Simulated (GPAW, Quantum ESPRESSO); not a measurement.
# CdF2 (Fm-3m): the F K absorption edge, part 4 of 5

Aim: the F K edge of CdF2 (Fm-3m) by two routes, a Lanczos recursion (XSpectra) and a sum over empty bands (GPAW), to see which features are robust.

Quantum ESPRESSO 7.5 and GPAW 26.7.0; core-hole supercells, plane-wave PAW PBE.

So far. Step 12 (The field without a hole (GPAW)): The mesh shows a gap of 3.07 eV, so the hole is first treated in a charged cell, without the excited electron. Step 13 (Spectrum without a core hole, F atom 2 (GPAW)): Main maxima below 24 eV (height): 4.4 eV (2.21), 7.1 eV (1.46), 10.6 eV (2.27) and 19.6 eV (1.69). 

### Step 15. Spectrum with FCH, F atom 2 (GPAW)

Level of this step: X-ray absorption from dipole matrix elements to empty bands, plane-wave PAW PBE (GPAW).

The holes are 6.6 Å apart. The excited electron is left out and a uniform background balances the charge. After the field has converged, empty bands are computed with the density fixed and the dipole matrix elements are summed.

xas.py

```python
import numpy as np
from ase import Atoms
from ase.parallel import parprint, paropen
from gpaw import GPAW, PW, FermiDirac, Mixer, MixerDif, setup_paths
from gpaw.test import gen
setup_paths.insert(0, '.')
gen('F', name='fch1s', xcname='PBE', corehole=(1, 0, 1), write_xml=True)
from gpaw.mpi import world
world.barrier()

atoms = Atoms('Cd6F12',
    cell=[[-2.694, -2.694, -5.388],
     [-2.694, -2.694, 5.388],
     [-2.694, 5.388, 2.694]],
    scaled_positions=[[0, 0, 0],
     [0.66666667, 0, 0.33333333],
     [0.5, 0.5, 0],
     [0.33333333, 0, 0.66666667],
     [0.16666667, 0.5, 0.33333333],
     [0.83333333, 0.5, 0.66666667],
     [0.875, 0.625, 0],
     [0.54166667, 0.625, 0.33333333],
     [0.375, 0.125, 0],
     [0.20833333, 0.625, 0.66666667],
     [0.04166667, 0.125, 0.33333333],
     [0.70833333, 0.125, 0.66666667],
     [0.625, 0.875, 0],
     [0.29166667, 0.875, 0.33333333],
     [0.125, 0.375, 0],
     [0.95833333, 0.875, 0.66666667],
     [0.79166667, 0.375, 0.33333333],
     [0.45833333, 0.375, 0.66666667]],
    pbc=True)
atoms.calc = calc = GPAW(legacy_gpaw=True, mode=PW(500, force_complex_dtype=True), xc='PBE', setups={6: 'fch1s'},
    kpts={'size': (4, 3, 4), 'gamma': True}, occupations=FermiDirac(0.02),
    charge=0, mixer=Mixer(0.1, 5, 50), maxiter=150,
    convergence={'density': 0.0001, 'eigenstates': 1e-6}, txt='scf.txt')
energy = atoms.get_potential_energy() + calc.get_reference_energy()
ef = calc.get_fermi_level()
out = dict(energy=energy, fermi=ef, forces=atoms.get_forces().tolist())
parprint(f'all-electron energy {energy:.4f} eV, Fermi level {ef:.4f} eV')
ev = np.array([[calc.get_eigenvalues(k, s) for k in range(len(calc.get_ibz_k_points()))] for s in range(calc.get_number_of_spins())])
out['homo'], out['lumo'], out['counts'] = ev[ev < ef].max(), ev[ev > ef].min(), sorted(set((ev < ef).sum((0, 2)).tolist()))
out['filled'] = (ev[:, 0] < ef).sum(1).tolist()

from ase.units import Ha
from gpaw.xas import dipole_matrix_elements
nb = int(calc.get_number_of_electrons() / 2) + 142
top, nb = nb, nb + 8 + nb // 12
nscf = calc.fixed_density(kpts={'size': (4, 4, 4), 'gamma': True}, nbands=nb,
    convergence={'bands': top, 'eigenstates': 5e-3}, maxiter=60, txt='nscf.txt')
cell = atoms.cell.array
ops = [cell.T @ U.T @ np.linalg.inv(cell.T) for U in nscf.wfs.kd.symmetry.op_scc]
filled = [78]  # bands filled in the ground state, by spin
E = np.arange(-6, 34, 0.1)
fwhm = np.interp(E, [4, 25], [0.9, 3.5])
Y, X, zero, highest = 0, 0, 1e9, 1e9
for spin in range(nscf.get_number_of_spins()):
    wfs = nscf.wfs
    mine = wfs.bd.get_slice()  # this rank's bands
    A = dipole_matrix_elements(wfs.setups[6])
    eps = np.zeros((wfs.kd.nibzkpts, nb))
    d = np.zeros((3, A.shape[1], wfs.kd.nibzkpts, nb), complex)
    for kpt in wfs.kpt_u:
        if kpt.s == spin and 6 in kpt.P_ani:
            eps[kpt.k, mine] = kpt.eps_n * Ha
            d[:, :, kpt.k, mine] = (kpt.weight * wfs.nspins / 2) ** 0.5 * np.inner(A, kpt.P_ani[6])
    world.sum(eps)
    world.sum(d)
    T = np.einsum('amkn,bmkn->abkn', d, d.conj()).real
    T = sum(np.einsum('ai,ijkn,bj->abkn', R, T, R) for R in ops) / len(ops)
    empty = np.ones_like(eps, bool) & (np.arange(nb) >= filled[spin])
    zero, highest = min(zero, eps[empty].min()), min(highest, eps[:, top - 1].min())
    lines = [(eps, T, empty)] if spin == 0 else lines + [(eps, T, empty)]
for eps, T, empty in lines:
    f = np.einsum('aakn->akn', T).reshape(3, -1)
    x = eps.ravel() - zero
    w = np.interp(x, E, fwhm) / 2.35482
    g = np.exp(-0.5 * ((E[:, None] - x) / w) ** 2) / (w * (2 * np.pi) ** 0.5)
    Y = Y + (f * empty.ravel()) @ g.T
    X = X + (f * ~empty.ravel()) @ g.T
out.update(E=E.round(2).tolist(), xas=Y.tolist(), xes=X.tolist(), zero=zero, valid=highest - zero, nk=len(eps), nb=nb)
for i in range(0, len(E), 10):
    parprint(f'{E[i]:7.2f}', *(f'{v:10.3e}' for v in Y[:, i]))
import json
with paropen('out.json', 'w') as f:
    json.dump(out, f)
```

On the command line:

```console
OMP_NUM_THREADS=1 mpirun -n 4 gpaw python xas.py
```

Numbers of over 12 decimals in the logs are rounded to 6 here.

The log of the run:

```text
Input parameters:
  convergence: {density: 0.0001,
                eigenstates: 1e-06}
  kpts: {gamma: True,
         size: (4, 3, 4)}
  maxiter: 150
  mixer: {backend: pulay,
          beta: 0.1,
          method: separate,
          nmaxold: 5,
          weight: 50}
  mode: {ecut: 500.0,
         force_complex_dtype: True,
         name: pw}
  occupations: {fixmagmom: False,
                name: fermi-dirac,
                width: 0.02}
  setups: {6: fch1s}
  xc: PBE

Initialize ...

[... PAW data sets ...]

Reference energy: -944899.634630  # eV

Spin-paired calculation

[... convergence settings ...]
Symmetries present (total): 2
  [... symmetry matrices ...]

48 k-points: 4 x 3 x 4 Monkhorst-Pack grid + [1/8,0.000000,1/8]
17 k-points in the irreducible part of the Brillouin zone
       k-points in crystal coordinates                weights
   0:     0.00000000    0.00000000    0.00000000          1/48
   1:     0.00000000    0.00000000    0.25000000          2/48
   2:     0.00000000    0.00000000    0.50000000          1/48
   3:     0.00000000    0.33333333    0.00000000          2/48
   4:     0.00000000    0.33333333    0.25000000          4/48
   5:     0.00000000    0.33333333    0.50000000          2/48
   6:     0.25000000   -0.33333333    0.00000000          4/48
   7:     0.25000000   -0.33333333    0.50000000          4/48
   8:     0.25000000    0.00000000    0.00000000          4/48
   9:     0.25000000    0.00000000    0.50000000          4/48
          ...
  16:     0.50000000    0.33333333    0.50000000          4/48

Wave functions: Plane wave expansion
  Cutoff energy: 500.000 eV
  Number of coefficients (min, max): 5897, 5974
  Pulay-stress correction: 0.000000 eV/Ang^3 (de/decut=0.000000)
  Using FFTW library
  Wavefunction extrapolation:
    Improved wavefunction reuse through dual PAW basis

Occupation numbers: Fermi-Dirac:
  width: 0.0200  # eV

Eigensolver
   Davidson(niter=2)

Densities:
  Coarse grid: 35*35*35 grid
  Fine grid: 70*70*70 grid
  Total Charge: 1.000000

Density mixing:
  Method: separate
  Backend: pulay
  Linear mixing parameter: 0.1
  old densities: 5
  Width of damping distribution: 1.1
  Damping of long wavelength oscillations: 50

[... Hamiltonian set-up ...]
Number of atoms: 18
Number of atomic orbitals: 102
Number of bands in calculation: 98
Number of valence electrons: 156
Bands to converge: occupied

... initialized

Initializing position-dependent things.

Density initialized from atomic densities
Creating initial wave functions:
  98 bands from LCAO basis set

                 F
               F
                    Cd
                 F      F
                     Cd
         F   CdF      F   Cd
              F  F
                  Cd
               F      F
                    Cd
              F

Atomic positions and initial magnetic moments

Positions:
   0 Cd     0.000000    0.000000    0.000000    ( 0.0000,  0.0000,  0.0000)
   1 Cd    -2.694000   -0.000000   -2.694000    ( 0.0000,  0.0000,  0.0000)
   2 Cd    -2.694000   -2.694000    0.000000    ( 0.0000,  0.0000,  0.0000)
   3 Cd    -2.694000    2.694000    0.000000    ( 0.0000,  0.0000,  0.0000)
   4 Cd    -2.694000   -0.000000    2.694000    ( 0.0000,  0.0000,  0.0000)
   5 Cd    -5.388000    0.000000    0.000000    ( 0.0000,  0.0000,  0.0000)
   6 F     -4.041000   -4.041000   -1.347000    ( 0.0000,  0.0000,  0.0000)
[...]
15 F     -6.735000   -1.347000    1.347000    ( 0.0000,  0.0000,  0.0000)
  16 F     -4.041000   -1.347000   -1.347000    ( 0.0000,  0.0000,  0.0000)
  17 F     -4.041000    1.347000    1.347000    ( 0.0000,  0.0000,  0.0000)

Unit cell:
           periodic     x           y           z      points  spacing
  1. axis:    yes   -2.694000   -2.694000   -5.388000    35     0.1561
  2. axis:    yes   -2.694000   -2.694000    5.388000    35     0.1778
  3. axis:    yes   -2.694000    5.388000    2.694000    35     0.1633

  Lengths:   6.598925   6.598925   6.598925
  Angles:   80.405932 120.000000 109.471221

Effective grid spacing dv^(1/3) = 0.1762

iter:   1   -97.723275
iter:   2   -92.297349   -1.54  -1.13
iter:   3   -85.739041   -0.48  -1.21
iter:   4   -85.307033   -2.03  -1.49
iter:   5   -85.499191   -2.33  -1.79
iter:   6   -85.261862   -2.23  -2.21
iter:   7   -85.258456   -3.75  -2.45
iter:   8   -85.258031c  -3.94  -2.75
iter:   9   -85.256743c  -4.27  -2.96
iter:  10   -85.256747c  -5.45  -3.46
iter:  11   -85.256757c  -5.35  -3.52
iter:  12   -85.256746c  -6.21c -3.83
iter:  13   -85.256739c  -6.77c -4.16c

Converged after 13 iterations.

Dipole moment: (-0.387073, -0.387073, -0.401751) |e|*Ang

Energy contributions relative to reference atoms: (reference = -944899.634630)

Kinetic:       +204.778184
Potential:     -201.059153
External:        +0.000000
XC:             -91.630190
Entropy (-ST):   -0.000000
Local:           +2.654420
SIC:             +0.000000
--------------------------
Free energy:    -85.256739
Extrapolated:   -85.256739

Showing only first 2 kpts
 Kpt  Band  Eigenvalues  Occupancy
  0    76      1.90164    2.00000
  0    77      1.90850    2.00000
  0    78      4.85781    0.00000
  0    79      8.78430    0.00000

  1    76      1.87852    2.00000
  1    77      2.01204    2.00000
  1    78      5.50217    0.00000
[...]
Fermi level: 2.80739

Gap: 2.834 eV
Transition (v -> c):
  (s=0, k=10, n=77, [0.25, 0.33, 0.00]) -> (s=0, k=0, n=78, [0.00, 0.00, 0.00])
Direct/indirect transitions are different
Direct gap: 2.949 eV
Transition at: (s=0, k=0, n=77, [0.00, 0.00, 0.00])

Forces in eV/Ang:
  0 Cd   -1.18329   -1.18329    1.16648
  1 Cd   -0.02819   -0.01285    0.02819
  2 Cd    1.18504    1.18504    1.13911
  3 Cd   -0.01285   -0.02819    0.02819
  4 Cd   -1.15933    1.20161   -1.18278
  5 Cd    1.20161   -1.15933   -1.18278
  6 F    -0.00591   -0.00591    0.00984
[...]
15 F     0.01996    0.79485   -0.02275
 16 F    -0.03531   -0.77054    0.03094
 17 F    -0.77054   -0.03531    0.03094
Scalar-relativistic atomic PBE calculation for F (Fluorine, Z=9)
Core hole in 1s state (1s occupation: 1.0)
300 radial gridpoints.
|------------------------------------------------|
|------------------------------------------------|
[... the atom generator's iteration count ...]

Energy contributions:
-------------------------
Kinetic:      +73.588488
XC:            -7.935782
Potential:   -139.373169
-------------------------
Total:        -73.720463

state      eigenvalue         ekin         rmax
-----------------------------------------------
1s^1.0 :   -27.692732    39.310127        0.112
2s^2.0 :    -1.892673     5.152084        0.708
2p^5.0 :    -1.207400     4.794839        0.607
-----------------------------------------------
(units: Bohr and Hartree)

Generating PAW setup
Kinetic energy of the core from tauc = 39.350845
Cutoffs:
rc(s)=1.200
rc(p)=1.200
rc(d)=1.200
rc(vbar)=1.080
rc(comp)=1.200
rc(nct)=1.200

Kinetic energy of the core states: 39.310127
Charge: 1.0
Core electrons: 1.0
Valence electrons: 7.0
Pseudo-core charge: 0.000097
Shape function alpha=6.944
Pseudo-electron charge 5.400158
state    eigenvalue         norm
--------------------------------
2s(2) :    -1.892673     1.038845
*s    :    -0.892673
2p(5) :    -1.207400     0.664474
*p    :    -0.207400
*d    :     0.000000
--------------------------------

Diagonalizing with gridspacing h=0.050

state   all-electron     PAW
-------------------------------
2s:      -1.892673    -1.894840
2p:      -1.207400    -1.210195
*d:                   -0.059772
*f:                   -0.013415
-------------------------------
all-electron energy -944984.8914 eV, Fermi level 2.8074 eV
[...]
31.00  4.047e-05  4.047e-05  4.003e-05
  32.00  4.462e-05  4.462e-05  4.421e-05
  33.00  4.342e-05  4.342e-05  4.319e-05
```

The F K spectrum, F atom 2, full core hole (charged cell) (energy from the lowest empty level; intensity scaled to a mean of 1 over the first 20 eV):

| E (eV) | intensity |
| --- | --- |
| -2.0 | 0.00 |
| -0.5 | 0.00 |
| 1.0 | 0.05 |
| 2.5 | 0.47 |
| 4.0 | 2.21 |
| 5.5 | 0.28 |
| 7.0 | 1.50 |
| 8.5 | 1.01 |
| 10.0 | 1.94 |
| 11.5 | 0.84 |
| 13.0 | 0.33 |
| 14.5 | 0.53 |
| 16.0 | 0.99 |
| 17.5 | 1.48 |
| 19.0 | 1.71 |
| 20.5 | 1.14 |
| 22.0 | 0.66 |
| 23.5 | 0.45 |
| 25.0 | 0.47 |
| 26.5 | 0.69 |
| 28.0 | 0.95 |
| 29.5 | 1.13 |
| 31.0 | 1.41 |

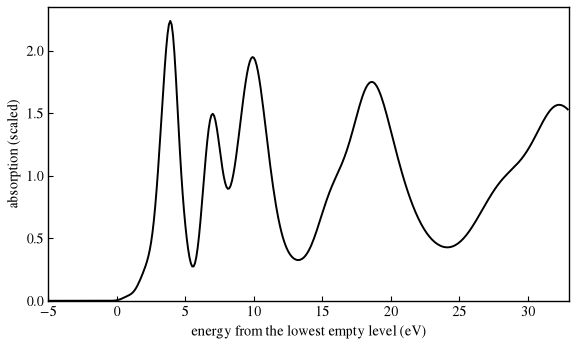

The F K edge, F atom 2, full core hole (charged cell): main maxima at 3.9, 9.9 and 18.6 eV.

Main maxima below 24 eV (height): 3.9 eV (2.24), 7.0 eV (1.50), 9.9 eV (1.95) and 18.6 eV (1.75). 

The hole costs E(hole) − E(ground) = 687.39 eV, and the lowest empty level of the hole cell on the spectrum's mesh lies at 4.86 eV, which puts the zero at 692.25 eV. With the free-atom term of -9.97 eV for this edge, the photon energy is 682.27 eV.

### Step 16. Excitation energy, F atom 2 (GPAW)

With the excited electron kept in the cell the system stays neutral, and the energy difference is an excitation energy by itself. In a small cell that electron takes up a good share of the lowest empty band, or all of one, which shifts the value from the true onset.

Changed against the first core-hole run: core hole to XCH, with the smearing that suits a partly filled band.

scf.py

```python
import numpy as np
from ase import Atoms
from ase.parallel import parprint, paropen
from gpaw import GPAW, PW, FermiDirac, Mixer, MixerDif, setup_paths
from gpaw.test import gen
setup_paths.insert(0, '.')
gen('F', name='fch1s', xcname='PBE', corehole=(1, 0, 1), write_xml=True)
from gpaw.mpi import world
world.barrier()

atoms = Atoms('Cd6F12',
    cell=[[-2.694, -2.694, -5.388],
     [-2.694, -2.694, 5.388],
     [-2.694, 5.388, 2.694]],
    scaled_positions=[[0, 0, 0],
     [0.66666667, 0, 0.33333333],
     [0.5, 0.5, 0],
     [0.33333333, 0, 0.66666667],
     [0.16666667, 0.5, 0.33333333],
     [0.83333333, 0.5, 0.66666667],
     [0.875, 0.625, 0],
     [0.54166667, 0.625, 0.33333333],
     [0.375, 0.125, 0],
     [0.20833333, 0.625, 0.66666667],
     [0.04166667, 0.125, 0.33333333],
     [0.70833333, 0.125, 0.66666667],
     [0.625, 0.875, 0],
     [0.29166667, 0.875, 0.33333333],
     [0.125, 0.375, 0],
     [0.95833333, 0.875, 0.66666667],
     [0.79166667, 0.375, 0.33333333],
     [0.45833333, 0.375, 0.66666667]],
    pbc=True)
atoms.calc = calc = GPAW(legacy_gpaw=True, mode=PW(500, force_complex_dtype=True), xc='PBE', setups={6: 'fch1s'},
    kpts={'size': (4, 3, 4), 'gamma': True}, occupations=FermiDirac(0.04),
    charge=-1, mixer=Mixer(0.1, 5, 50), maxiter=150,
    convergence={'density': 0.0001, 'eigenstates': 1e-6}, txt='scf.txt')
energy = atoms.get_potential_energy() + calc.get_reference_energy()
ef = calc.get_fermi_level()
out = dict(energy=energy, fermi=ef, forces=atoms.get_forces().tolist())
parprint(f'all-electron energy {energy:.4f} eV, Fermi level {ef:.4f} eV')
ev = np.array([[calc.get_eigenvalues(k, s) for k in range(len(calc.get_ibz_k_points()))] for s in range(calc.get_number_of_spins())])
out['homo'], out['lumo'], out['counts'] = ev[ev < ef].max(), ev[ev > ef].min(), sorted(set((ev < ef).sum((0, 2)).tolist()))
out['filled'] = (ev[:, 0] < ef).sum(1).tolist()
import json
with paropen('out.json', 'w') as f:
    json.dump(out, f)
```

On the command line:

```console
OMP_NUM_THREADS=1 mpirun -n 4 gpaw python scf.py
```

The log of the run:

```text
Input parameters:
  charge: -1
  convergence: {density: 0.0001,
                eigenstates: 1e-06}
  kpts: {gamma: True,
         size: (4, 3, 4)}
  maxiter: 150
  mixer: {backend: pulay,
          beta: 0.1,
          method: separate,
          nmaxold: 5,
          weight: 50}
  mode: {ecut: 500.0,
         force_complex_dtype: True,
         name: pw}
  occupations: {fixmagmom: False,
[...]
2s(2) :    -1.892673     1.038845
*s    :    -0.892673
2p(5) :    -1.207400     0.664474
*p    :    -0.207400
*d    :     0.000000
--------------------------------

Diagonalizing with gridspacing h=0.050

state   all-electron     PAW
-------------------------------
2s:      -1.892673    -1.894840
2p:      -1.207400    -1.210195
*d:                   -0.059772
*f:                   -0.013415
-------------------------------
all-electron energy -944978.9242 eV, Fermi level 6.5283 eV
[key lines of the parts left out:]
Converged after 14 iterations.
Dipole moment: (-0.357401, -0.357401, -0.414347) |e|*Ang
Free energy:    -79.294852
Fermi level: 6.52834
```

The total-energy difference is 693.35 eV. With the free-atom term of -9.97 eV for this edge, the photon energy is 683.38 eV.

(Part 4 of 5 ends here.)

[Banner, clock and machine lines of the logs are left out without a mark of their own.]

[Logs are printed without paths, hosts, clocks, repeated set-up lines and the standing remarks that a program may print on its own settings, such as how far it seeks lower states.]

[Hosts, paths, dates, database ids (printed as entryN), source tags and the programs' standing remarks are cut or masked in the printed files.]

[Lists of maxima count a maximum above −3 eV only where it reaches 4 % of the highest in the window and stands out from its surroundings by 2 % of it (1.5 % where it reaches 55 %); shoulders and weaker maxima are passed over, and of the rest the first, up to two pre-edge ones and the few strongest are named.]
